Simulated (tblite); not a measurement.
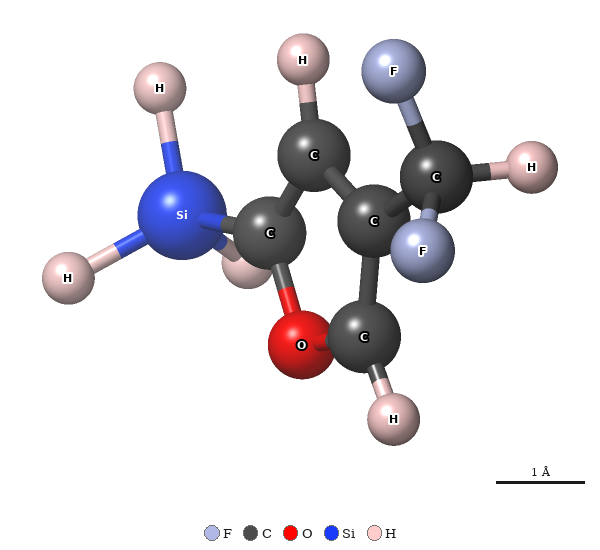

Figure 1. The input geometry (ball-and-stick view, seen at a tilt). Bond lengths as drawn: C–C 1.38 to 1.48 Å, C–F 1.35 Å, C–H 1.09 to 1.11 Å, C–O 1.35 to 1.38 Å, C–Si 1.87 Å and H–Si 1.48 Å.

**Run report: C$_{5}$H$_{6}$F$_{2}$OSi, geometry relaxation**

The run: geometry relaxation of C$_{5}$H$_{6}$F$_{2}$OSi. Method and program: GFN2-xTB geometry optimisation, gas phase (tblite 0.8.0).

It belongs to a series of runs on one base structure; here: H on C replaced by CHF2.

The input
```
{"job": {"kind": "relax", "xc": "GFN2-xTB", "basis": "xTB"}, "charge": 0, "multiplicity": 1}
F     -2.696500     1.714500    -0.199700
C     -2.609100     0.371800    -0.072900
F     -3.278000    -0.175000    -1.105500
C     -1.189700    -0.063700    -0.067300
C     -0.706200    -1.315900    -0.392000
O      0.636300    -1.365200    -0.266900
C      1.077100    -0.128500     0.162300
Si     2.910500     0.119900     0.437500
C     -0.033900     0.685000     0.304200
H     -3.114600     0.077300     0.866800
H     -1.175400    -2.228900    -0.745800
H      3.647700    -0.089500    -0.834100
H      3.141200     1.504200     0.921000
H      3.414100    -0.830100     1.461100
H     -0.028000     1.732100     0.624600
```

The first line tells a small driver script what to run in tblite; the rest is the geometry in Å.

Command:
```bash
OMP_NUM_THREADS=1 python <driver script> task.json out
```

The program's output
```
step      E/eV     max force
  0    -789.49631    1.442
  1    -789.55661    0.445
  2    -789.56698    0.280
  3    -789.57419    0.237
  4    -789.57833    0.142
  5    -789.58008    0.100
  6    -789.58135    0.095
  7    -789.58256    0.102
  8    -789.58372    0.103
  9    -789.58490    0.079
 10    -789.58590    0.072
 11    -789.58644    0.044
 12    -789.58663    0.031
 13    -789.58675    0.034
 14    -789.58687    0.029
 15    -789.58695    0.025
 16    -789.58699    0.021
 17    -789.58702    0.019
 18    -789.58704    0.018
 19    -789.58708    0.017
 20    -789.58713    0.018
 21    -789.58717    0.023
 22    -789.58723    0.030
 23    -789.58731    0.031
 24    -789.58741    0.027
 25    -789.58752    0.027
 26    -789.58767    0.038
 27    -789.58789    0.057
 28    -789.58820    0.070
 29    -789.58858    0.075
 30    -789.58899    0.064
 31    -789.58944    0.047
 32    -789.59000    0.051
 33    -789.59061    0.061
 34    -789.59087    0.090
 35    -789.59133    0.093
 36    -789.59183    0.072
 37    -789.59313    0.070
 38    -789.59419    0.123
 39    -789.59539    0.092
 40    -789.59515    0.304
 41    -789.59731    0.068
 42    -789.59797    0.069
 43    -789.59930    0.128
 44    -789.60011    0.065
 45    -789.60133    0.061
 46    -789.60233    0.050
 47    -789.60277    0.057
 48    -789.60323    0.069
 49    -789.60379    0.082
 50    -789.60456    0.099
 51    -789.60561    0.111
 52    -789.60681    0.109
 53    -789.60798    0.069
 54    -789.60383    0.425
 55    -789.60898    0.058
 56    -789.60939    0.054
 57    -789.60935    0.238
 58    -789.61054    0.056
 59    -789.61109    0.056
 60    -789.60758    0.495
 61    -789.61386    0.059
 62    -789.61508    0.055
 63    -789.60716    0.599
 64    -789.61669    0.059
 65    -789.61774    0.041
 66    -789.60882    0.621
 67    -789.61913    0.038
 68    -789.62003    0.043
 69    -789.61122    0.633
 70    -789.62124    0.041
 71    -789.62195    0.049
 72    -789.62123    0.345
 73    -789.62323    0.061
 74    -789.62368    0.079
 75    -789.62432    0.175
 76    -789.62481    0.103
 77    -789.62546    0.047
 78    -789.62623    0.051
 79    -789.62655    0.150
 80    -789.62732    0.052
 81    -789.62776    0.046
 82    -789.62775    0.148
 83    -789.62834    0.029
 84    -789.62843    0.025
 85    -789.62851    0.043
 86    -789.62855    0.031
 87    -789.62862    0.020
 88    -789.62865    0.023
 89    -789.62873    0.027
 90    -789.62880    0.025
 91    -789.62887    0.017
 92    -789.62893    0.019
 93    -789.62899    0.022
 94    -789.62906    0.028
 95    -789.62916    0.027
 96    -789.62927    0.033
 97    -789.62944    0.036
 98    -789.62967    0.030
 99    -789.62990    0.038
100    -789.63005    0.041
101    -789.63020    0.034
102    -789.63030    0.030
103    -789.63034    0.052
104    -789.63045    0.027
105    -789.63054    0.027
106    -789.63097    0.034
107    -789.63110    0.025
108    -789.63120    0.017
109    -789.63123    0.025
110    -789.63125    0.014
111    -789.63128    0.011
112    -789.63130    0.013
113    -789.63133    0.015
114    -789.63137    0.015
115    -789.63142    0.017
116    -789.63148    0.017
117    -789.63153    0.018
118    -789.63157    0.017
119    -789.63160    0.014
120    -789.63162    0.009
```

Trajectory as extended XYZ (Å, eV, eV/Å), 7 of the 121 frames kept, from step=0 to step=120
```
15
Properties=species:S:1:pos:R:3:forces:R:3 step=0 energy=-789.49631
F    -2.6965    1.7145   -0.1997   -0.1500   0.1000  -0.0220
C    -2.6091    0.3718   -0.0729    0.3130  -0.0110   0.3870
F    -3.2780   -0.1750   -1.1055   -0.2570  -0.0690  -0.2030
C    -1.1897   -0.0637   -0.0673    1.2260  -0.7590  -0.0260
C    -0.7062   -1.3159   -0.3920    0.4220   0.0950  -0.0600
O     0.6363   -1.3652   -0.2669   -0.3690   0.8600   0.2440
C     1.0771   -0.1285    0.1623   -1.3670  -0.3700  -0.1800
Si    2.9105    0.1199    0.4375    0.5930   0.1270   0.0890
C    -0.0339    0.6850    0.3042    0.3210   0.3400   0.0450
H    -3.1146    0.0773    0.8668   -0.1710   0.1090  -0.0990
H    -1.1754   -2.2289   -0.7458    0.0450   0.4660   0.1670
H     3.6477   -0.0895   -0.8341   -0.2410   0.0210   0.2910
H     3.1412    1.5042    0.9210   -0.1680  -0.3430  -0.1430
H     3.4141   -0.8301    1.4611   -0.1950   0.1750  -0.2590
H    -0.0280    1.7321    0.6246   -0.0030  -0.7420  -0.2320
15
Properties=species:S:1:pos:R:3:forces:R:3 step=20 energy=-789.58713
F    -2.6808    1.7064   -0.2087    0.0100   0.0020  -0.0110
C    -2.5782    0.3635   -0.0603   -0.0150   0.0070   0.0000
F    -3.2619   -0.1892   -1.0967   -0.0030  -0.0090   0.0150
C    -1.1537   -0.0770   -0.0574   -0.0100  -0.0030   0.0120
C    -0.6721   -1.3102   -0.3976    0.0030   0.0110  -0.0090
O     0.6542   -1.3425   -0.2630    0.0080   0.0040  -0.0010
C     1.0663   -0.1262    0.1670    0.0030   0.0020   0.0070
Si    2.9067    0.1233    0.4370   -0.0030   0.0000   0.0010
C    -0.0215    0.6914    0.3096    0.0000  -0.0060  -0.0080
H    -3.1185    0.0956    0.8656    0.0060  -0.0010  -0.0080
H    -1.1682   -2.1956   -0.7428   -0.0070   0.0040  -0.0010
H     3.6019   -0.1007   -0.8301    0.0040   0.0010  -0.0030
H     3.0821    1.4953    0.9071    0.0030   0.0050   0.0010
H     3.3613   -0.8408    1.4397    0.0030  -0.0030   0.0030
H    -0.0218    1.7147    0.6237   -0.0020  -0.0140   0.0030
15
Properties=species:S:1:pos:R:3:forces:R:3 step=40 energy=-789.59515
F    -2.6676    1.6255   -0.6082    0.0030  -0.2890   0.0940
C    -2.5690    0.3819   -0.0479   -0.1950   0.0080  -0.0810
F    -3.3441   -0.4457   -0.8034    0.0570   0.1800   0.1190
C    -1.1567   -0.0910   -0.0378   -0.0340   0.0010   0.0020
C    -0.6639   -1.2778   -0.5052   -0.0080   0.0350  -0.0290
O     0.6611   -1.3181   -0.3591    0.0090   0.0610   0.0300
C     1.0627   -0.1502    0.2006    0.0000   0.0230   0.0090
Si    2.9041    0.1242    0.4537    0.0050  -0.0240   0.0010
C    -0.0338    0.6375    0.4235    0.0100   0.0270  -0.0460
H    -3.0375    0.4458    0.9568    0.1330  -0.0120  -0.1710
H    -1.1509   -2.1218   -0.9529   -0.0080   0.0110   0.0260
H     3.5845   -0.0901   -0.8251   -0.0180   0.0110   0.0210
H     3.0710    1.5016    0.9202   -0.0140  -0.0550  -0.0060
H     3.3941   -0.8389    1.4431   -0.0120   0.0250  -0.0030
H    -0.0585    1.6250    0.8348    0.0720   0.0010   0.0340
15
Properties=species:S:1:pos:R:3:forces:R:3 step=60 energy=-789.60758
F    -2.8050    1.3411   -0.9994    0.0110  -0.3310   0.3680
C    -2.5662    0.3873   -0.0362   -0.2730   0.0300  -0.1260
F    -3.4179   -0.6472   -0.3130    0.2250   0.4000   0.1150
C    -1.1501   -0.0624   -0.0720   -0.0620  -0.0430   0.0110
C    -0.6470   -1.1898   -0.6612   -0.0150   0.0000   0.0590
O     0.6729   -1.2500   -0.4926    0.0140   0.0420   0.0060
C     1.0617   -0.1525    0.2010    0.0280   0.0200  -0.0380
Si    2.8963    0.1014    0.4957    0.0990  -0.0010   0.0070
C    -0.0361    0.6117    0.4838    0.0050  -0.0180   0.0310
H    -2.8528    0.8229    0.9477    0.0110  -0.1130  -0.3760
H    -1.1334   -1.9961   -1.1736    0.0000   0.0180  -0.0320
H     3.5721   -0.0925   -0.7887    0.0080   0.0100   0.0420
H     3.0667    1.4684    0.9935   -0.0190  -0.0550  -0.0200
H     3.3857   -0.8673    1.4811   -0.0380   0.0150  -0.0300
H    -0.0514    1.5332    1.0273    0.0060   0.0270  -0.0160
15
Properties=species:S:1:pos:R:3:forces:R:3 step=80 energy=-789.62732
F    -2.9326    1.0950   -1.1102    0.0180   0.0280  -0.0030
C    -2.5751    0.3739   -0.0103    0.0150   0.0050   0.0020
F    -3.4144   -0.6919    0.0082    0.0190  -0.0350   0.0340
C    -1.1489   -0.0478   -0.0795    0.0060   0.0110  -0.0120
C    -0.6358   -1.1367   -0.7294   -0.0130   0.0150  -0.0180
O     0.6887   -1.1774   -0.5957   -0.0130  -0.0090   0.0050
C     1.0747   -0.1064    0.1390   -0.0130  -0.0110   0.0080
Si    2.9050    0.0829    0.5159   -0.0120  -0.0030  -0.0050
C    -0.0321    0.6204    0.4820   -0.0030   0.0140   0.0010
H    -2.7928    0.9937    0.8745   -0.0020  -0.0050  -0.0260
H    -1.1184   -1.9133   -1.2888    0.0070  -0.0220  -0.0030
H     3.6557   -0.0991   -0.7259   -0.0090   0.0020   0.0120
H     3.0854    1.4280    1.0613    0.0020  -0.0210  -0.0010
H     3.2836   -0.9371    1.4971    0.0060   0.0180  -0.0120
H    -0.0474    1.5238    1.0550   -0.0080   0.0130   0.0190
15
Properties=species:S:1:pos:R:3:forces:R:3 step=100 energy=-789.63005
F    -3.0147    0.9161   -1.1771    0.0040  -0.0010   0.0040
C    -2.5755    0.3723   -0.0074   -0.0070  -0.0020  -0.0120
F    -3.3747   -0.7052    0.2142    0.0160   0.0360   0.0130
C    -1.1445   -0.0238   -0.0957   -0.0060  -0.0070  -0.0040
C    -0.6316   -1.0893   -0.7843    0.0080  -0.0010  -0.0050
O     0.6916   -1.1374   -0.6466    0.0060  -0.0040   0.0040
C     1.0757   -0.0975    0.1324   -0.0040  -0.0030   0.0060
Si    2.9020    0.0667    0.5330    0.0090   0.0020  -0.0050
C    -0.0301    0.6197    0.4974   -0.0130  -0.0010   0.0010
H    -2.7661    1.1078    0.7894   -0.0090  -0.0130   0.0000
H    -1.1123   -1.8453   -1.3736    0.0090   0.0010   0.0000
H     3.6555   -0.0949   -0.7085    0.0110  -0.0070  -0.0010
H     3.1033    1.3941    1.1117   -0.0150  -0.0010  -0.0040
H     3.2604   -0.9731    1.4991    0.0130  -0.0080  -0.0060
H    -0.0433    1.4977    1.1092   -0.0200   0.0080   0.0080
15
Properties=species:S:1:pos:R:3:forces:R:3 step=120 energy=-789.63162
F    -3.0640    0.7705   -1.2187    0.0020  -0.0020   0.0030
C    -2.5755    0.3758   -0.0107   -0.0030  -0.0010  -0.0040
F    -3.3558   -0.6702    0.3726    0.0020   0.0020   0.0010
C    -1.1444   -0.0180   -0.1047   -0.0010   0.0020   0.0010
C    -0.6214   -1.0565   -0.8266   -0.0040   0.0010   0.0030
O     0.7003   -1.1055   -0.6767   -0.0040   0.0000  -0.0030
C     1.0735   -0.0955    0.1459    0.0010  -0.0050  -0.0040
Si    2.9022    0.0563    0.5432   -0.0040  -0.0040   0.0010
C    -0.0387    0.6046    0.5259    0.0030   0.0000  -0.0050
H    -2.7440    1.1985    0.7009   -0.0010   0.0010  -0.0010
H    -1.0912   -1.7896   -1.4529    0.0040   0.0060   0.0060
H     3.6494   -0.0830   -0.7053    0.0030   0.0060   0.0010
H     3.1031    1.3705    1.1506   -0.0040   0.0020  -0.0010
H     3.2684   -1.0084    1.4784    0.0070  -0.0040   0.0050
H    -0.0663    1.4584    1.1713    0.0020  -0.0060  -0.0020
```

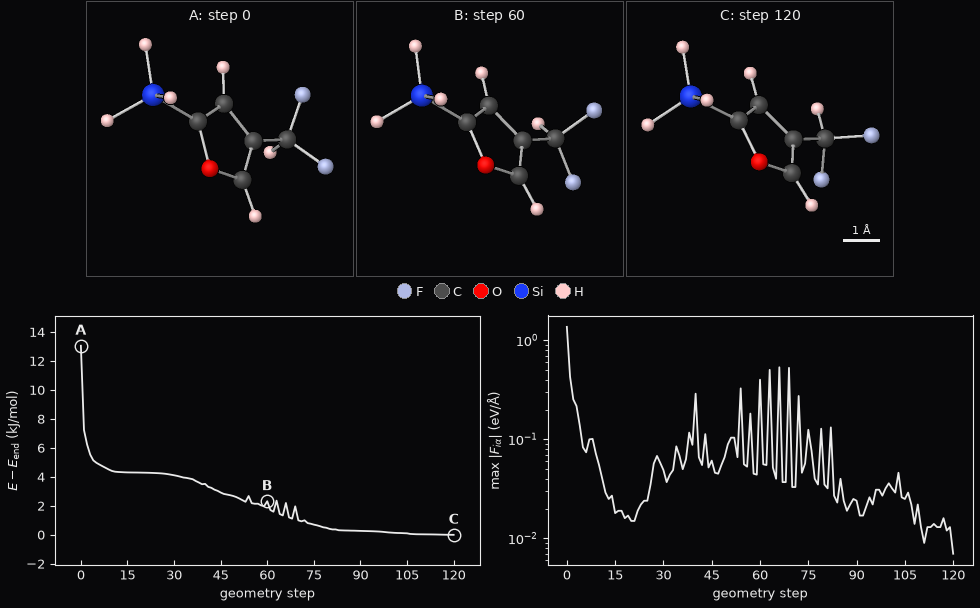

Figure 2. Frames of the relaxation (ball-and-stick view, seen at a tilt) above the curves, on which the letters mark them (steps are counted from 0).

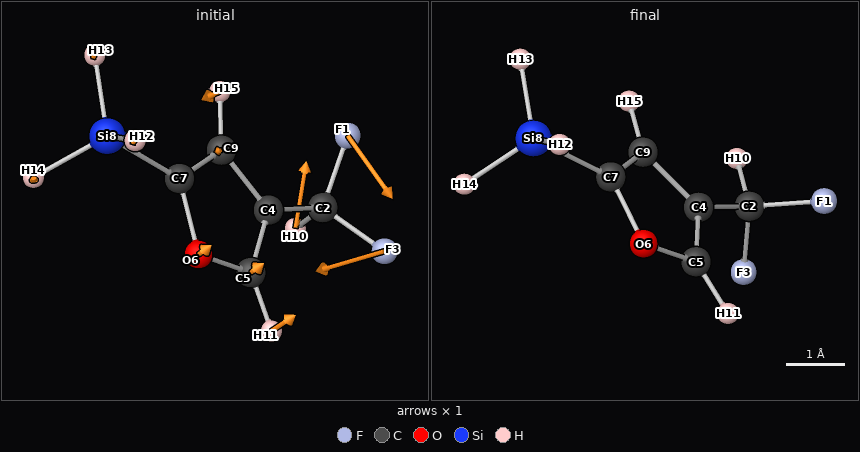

Figure 3. Before (left) and after (right) the relaxation, at one scale (ball-and-stick view, seen at a tilt). The orange arrows give the displacements, at true length. After 120 geometry steps the energy has fallen by 13.1 kJ/mol. Largest force component: 1.4 eV/Å at the start, 0.007 eV/Å at the end. F3 moves most after the best rigid fit: 1.62 Å. Largest moves by element: F 1.62 Å, H 1.27 Å, C 0.41 Å, O 0.39 Å, Si 0.09 Å. Distances before and after: O6–C7 1.381 → 1.355 Å, C9–H15 1.095 → 1.071 Å, Si8–H12 1.485 → 1.462 Å, C5–O6 1.349 → 1.331 Å. Among the angles that change: O6–C5–H11 115.4° → 118.4°, H12–Si8–H13 109.5° → 111.7°, C4–C5–H11 133.5° → 131.2°. (Atoms are counted from 1 in the order of the input.)

Results in brief

```tsv
quantity	value
outcome	converged
total energy	−789.6316 eV
hardware	1 CPU thread, shared host
wall time	0.84 s
peak memory	0.18 GiB
```

Hardware used: one thread of Arm Neoverse V1. The machine was shared with other jobs.
